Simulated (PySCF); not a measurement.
# triplet C5H9N: levels of theory compared

Aim: a comparison of 6 runs (UHF/STO-3G, UHF/3-21G, U-wB97X/6-31G*, UB2PLYP/6-31G*, UB3LYP/6-31G*, UCAM-B3LYP/6-31G*) of triplet C5H9N. Input form: a Python script.

The calculation is run with PySCF 2.14.0.

2 further runs of the same task are left out: 2 set aside as unsound or not needed.

## 1. The structure to begin with

C5H9N: 15 atoms, total charge 0, spin state triplet. SMILES of the parent species: `C1=CCNCC1`. The shape is that of a GFN2-xTB optimisation. This is one conformer, not always the lowest. That shape belongs to the parent species and isn't relaxed for this state.

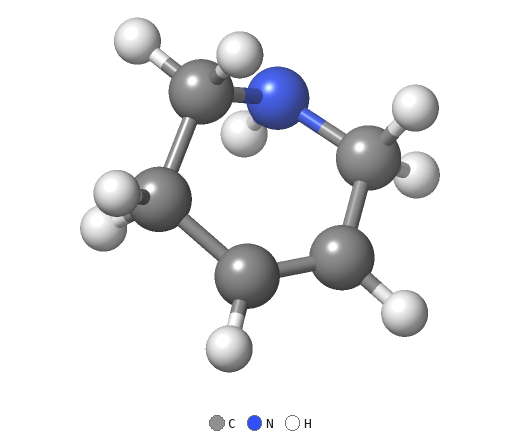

The structure, seen from a chosen angle (carbon grey, nitrogen blue, hydrogen white).

## 2. A single-point energy at UHF/STO-3G (run 1)

Contents of start.xyz:

```xyz
15

C     -1.183840    -0.684800     0.344260
C     -0.109480    -1.026950     1.036330
C      1.238000    -0.408780     0.780720
N      1.322450     0.312460    -0.478730
C      0.156140     1.154090    -0.670490
C     -1.148980     0.350020    -0.741490
H     -2.140520    -1.153320     0.532040
H     -0.158470    -1.761700     1.826970
H      2.015080    -1.177740     0.795380
H      1.465190     0.300750     1.588320
H      1.372630    -0.356120    -1.243200
H      0.113430     1.846230     0.175610
H      0.297760     1.737230    -1.584100
H     -1.230430    -0.148370    -1.714560
H     -2.008960     1.017000    -0.647060
```

Contents of job.py:

```python
from pyscf import gto, scf

mol = gto.M(
    atom='start.xyz',
    max_memory=1860,
    spin=2,
    basis='sto-3g',
    verbose=3,
)

mf = scf.UHF(mol)
mf.conv_tol = 1e-10
mf.kernel()
if not mf.converged:
    mf = mf.newton().run(mf.mo_coeff, mf.mo_occ)

etot = mf.e_tot
print('E(%s) = %.9f' % ('HF', etot))
```

Started as:

```console
OMP_NUM_THREADS=1 python job.py
```

Log:

```text
WARN: HOMO 0.179943283573132 >= LUMO -0.179535051847398

converged SCF energy = -245.852346273002  <S^2> = 2.023007  2S+1 = 3.015299
E(HF) = -245.852346273
```

It took 0.68 s on 1 thread of Intel Xeon 6975P-C (Granite Rapids), shared host; peak memory 0.1 GiB.

## 3. The energy at UHF/3-21G (run 2)

Contents of input.xyz:

```xyz
15
C5H9N
C     -1.183840    -0.684800     0.344260
C     -0.109480    -1.026950     1.036330
C      1.238000    -0.408780     0.780720
N      1.322450     0.312460    -0.478730
C      0.156140     1.154090    -0.670490
C     -1.148980     0.350020    -0.741490
H     -2.140520    -1.153320     0.532040
H     -0.158470    -1.761700     1.826970
H      2.015080    -1.177740     0.795380
H      1.465190     0.300750     1.588320
H      1.372630    -0.356120    -1.243200
H      0.113430     1.846230     0.175610
H      0.297760     1.737230    -1.584100
H     -1.230430    -0.148370    -1.714560
H     -2.008960     1.017000    -0.647060
```

Contents of calc.py:

```python
from pyscf import gto

mol = gto.M(
    atom='input.xyz',
    verbose=3,
    max_memory=1860,
    basis='3-21g',
    spin=2,
)

mf = mol.UHF()
mf.conv_tol = 1e-10
mf.kernel()
if not mf.converged:
    mf = mf.newton().run(mf.mo_coeff, mf.mo_occ)

e_tot = mf.e_tot
print('Final energy', e_tot)
```

Started as:

```console
OMP_NUM_THREADS=1 python calc.py
```

Log:

```text
WARN: HOMO 0.0752466419121247 >= LUMO -0.218588718991465

WARN: HOMO -0.0607108230840527 >= LUMO -0.116647199840404

SCF not converged.
SCF energy = -247.386902157171 after 50 cycles  <S^2> = 2.0242587  2S+1 = 3.0161291
converged SCF energy = -247.476722478829  <S^2> = 2.0225425  2S+1 = 3.0149908
Final energy -247.47672247882895
```

Run time: 3.6 s. Hardware: 1 thread of Intel Xeon 6975P-C (Granite Rapids), shared host; peak memory 0.15 GiB.

## 4. The energy at U-wB97X/6-31G(d) (spherical functions) (run 3)

Contents of run.py:

```python
from pyscf import gto, dft

mol = gto.M(
    atom='''
C       -1.183840      -0.684800       0.344260
C       -0.109480      -1.026950       1.036330
C        1.238000      -0.408780       0.780720
N        1.322450       0.312460      -0.478730
C        0.156140       1.154090      -0.670490
C       -1.148980       0.350020      -0.741490
H       -2.140520      -1.153320       0.532040
H       -0.158470      -1.761700       1.826970
H        2.015080      -1.177740       0.795380
H        1.465190       0.300750       1.588320
H        1.372630      -0.356120      -1.243200
H        0.113430       1.846230       0.175610
H        0.297760       1.737230      -1.584100
H       -1.230430      -0.148370      -1.714560
H       -2.008960       1.017000      -0.647060
''',
    charge=0,
    verbose=4,
    max_memory=1860,
    basis='6-31g*',
    spin=2,
)

myscf = dft.UKS(mol, xc='wb97x')
myscf.grids.level = 5
myscf.conv_tol = 1e-10
myscf.kernel()
if not myscf.converged:
    myscf = myscf.newton().run(myscf.mo_coeff, myscf.mo_occ)

energy = myscf.e_tot
print(f'total energy: {energy:.8f} hartree')
```

Started as:

```console
OMP_NUM_THREADS=1 python run.py
```

Log:

```text
PySCF version 2.14.0

[... 63 lines left out ...]
WARN: HOMO -0.000835964999234662 >= LUMO -0.256067011805614
[... 5 lines left out ...]
WARN: HOMO -0.00364658235045789 >= LUMO -0.129948827236404
[... 5 lines left out ...]
WARN: HOMO -0.0945296240376781 >= LUMO -0.114657757377354
[... 74 lines left out ...]
converged SCF energy = -250.436419644271  <S^2> = 2.007906  2S+1 = 3.005266
total energy: -250.43641964 hartree
```

It took 100 s on 1 thread of Intel Xeon 6975P-C (Granite Rapids), shared host; peak memory 0.56 GiB.

Runs 4 to 5 aren't shown in full; the table further down has their settings and results.

## 5. A single-point energy at UCAM-B3LYP/6-31G(d) (spherical functions) (run 6)

Contents of job.py:

```python
from pyscf import gto, dft

mol = gto.M(
    atom=[
    ('C', (-1.183840, -0.684800, 0.344260)),
    ('C', (-0.109480, -1.026950, 1.036330)),
    ('C', (1.238000, -0.408780, 0.780720)),
    ('N', (1.322450, 0.312460, -0.478730)),
    ('C', (0.156140, 1.154090, -0.670490)),
    ('C', (-1.148980, 0.350020, -0.741490)),
    ('H', (-2.140520, -1.153320, 0.532040)),
    ('H', (-0.158470, -1.761700, 1.826970)),
    ('H', (2.015080, -1.177740, 0.795380)),
    ('H', (1.465190, 0.300750, 1.588320)),
    ('H', (1.372630, -0.356120, -1.243200)),
    ('H', (0.113430, 1.846230, 0.175610)),
    ('H', (0.297760, 1.737230, -1.584100)),
    ('H', (-1.230430, -0.148370, -1.714560)),
    ('H', (-2.008960, 1.017000, -0.647060)),
],
    basis='6-31g*',
    verbose=3,
    spin=2,
    max_memory=1860,
)

calc0 = dft.UKS(mol, xc='cam-b3lyp')
calc0.grids.level = 5
calc0.conv_tol = 1e-10
calc0.kernel()
if not calc0.converged:
    calc0 = calc0.newton().run(calc0.mo_coeff, calc0.mo_occ)

etot = calc0.e_tot
print('Final energy', etot)
```

Started as:

```console
OMP_NUM_THREADS=1 python job.py
```

Log:

```text
WARN: HOMO -0.0260549057372961 >= LUMO -0.265925580147535

WARN: HOMO 0.0372958669517938 >= LUMO -0.0898466132054043

WARN: HOMO -0.0471795053082436 >= LUMO -0.145385993961494

WARN: HOMO -0.0799603658471142 >= LUMO -0.13070676645764

WARN: HOMO -0.0854361247096711 >= LUMO -0.104407627343079

WARN: HOMO -0.09618513775724 >= LUMO -0.0995331254093692

converged SCF energy = -250.355055353678  <S^2> = 2.0070233  2S+1 = 3.0046785
Final energy -250.35505535367787
```

Wall time 1.7 min (1 thread of Intel Xeon 6975P-C (Granite Rapids), shared host); peak memory 0.56 GiB.

## 6. All runs side by side

```tsv
run	level	integration grid	frozen core orbitals	energy (Eh)	dipole moment (D)	HOMO energy (eV)	LUMO energy (eV)	wall time
1	UHF/STO-3G	–	–	-245.852346	1.29	-4.71	5.03	0.68 s
2	UHF/3-21G	–	–	-247.476722	1.42	-5.86	1.71	3.6 s
3	U-wB97X/6-31G* (spherical functions)	5	–	-250.436420	1.12	-4.66	-1.17	100 s
4	UB2PLYP/6-31G* (spherical functions)	5	6	-250.190357	1.18	-3.58	-1.49	66 s
5	UB3LYP/6-31G* (spherical functions)	5	–	-250.499172	1.01	-2.06	–	61 s
6	UCAM-B3LYP/6-31G* (spherical functions)	5	–	-250.355055	1.10	-3.68	-2.12	1.7 min
```

## 7. What came out

| quantity | value |
| --- | --- |
| run 6: total energy | -250.35506 Eh |
| run 6: dipole moment | 1.10 D |
| run 6: HOMO energy (highest over α and β) | -3.68 eV |
| run 6: LUMO energy (lowest over α and β) | -2.12 eV |
| run 6: ⟨S²⟩ | 2.007 |

**Reading.** The dipole moment (its size) runs from 1.01 D (UB3LYP/6-31G*) to 1.42 D (UHF/3-21G). The two ends differ in method and basis. Totals of different functionals can't be ranked against each other. In run 1 the basis is minimal, so the values are rough. All runs together took 5.5 min, the longest 1.7 min.
